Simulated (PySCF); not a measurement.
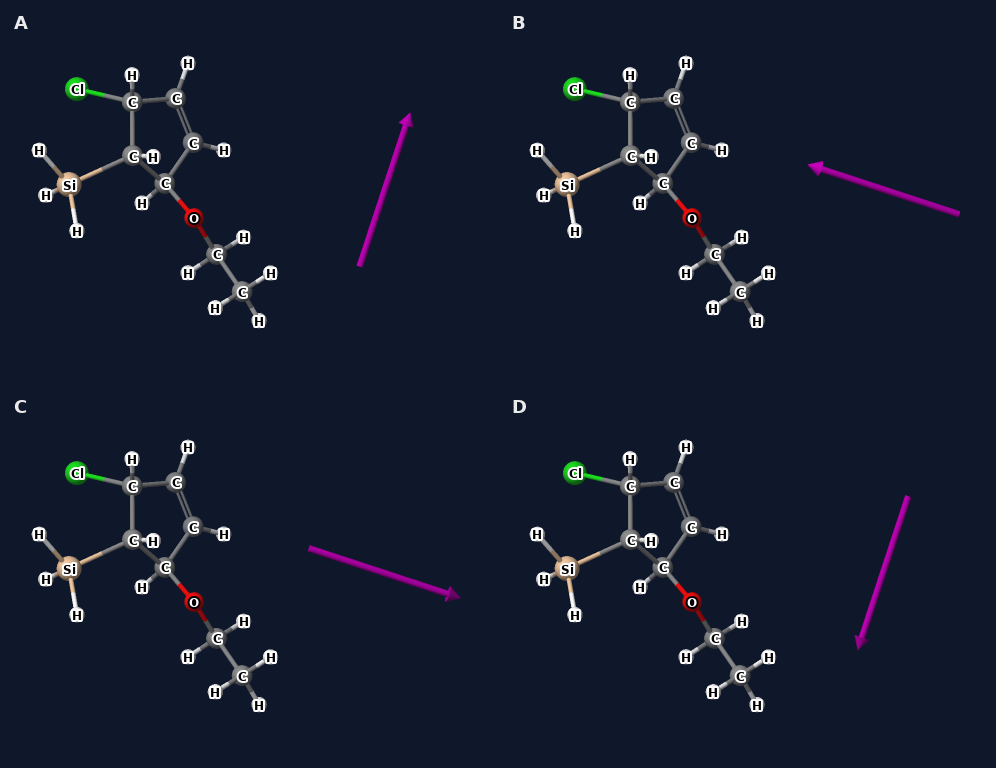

The same molecule four times, each with an arrow. The geometry was computed by an optimisation with GFN2-xTB. No frequency run is at hand to confirm it as a minimum. Method: PBE0/pcSseg-1, gas phase (PySCF 2.14.0).

Which arrow points along the dipole moment, from the negative to the positive end?

C. The dipole moment is 2.32 D.

The geometry is semi-empirical. Around Si such bond lengths and angles can be off by a tenth of an ångström or more and by several degrees, and values that hang on the shape move with them.

Cost: the PBE0/pcSseg-1 NMR shielding run behind this (23 atoms in its input) took 1.8 min (wall time) on one thread of Arm Neoverse V2, with a peak memory of 1.1 GiB. The host was shared, so the time is rough.
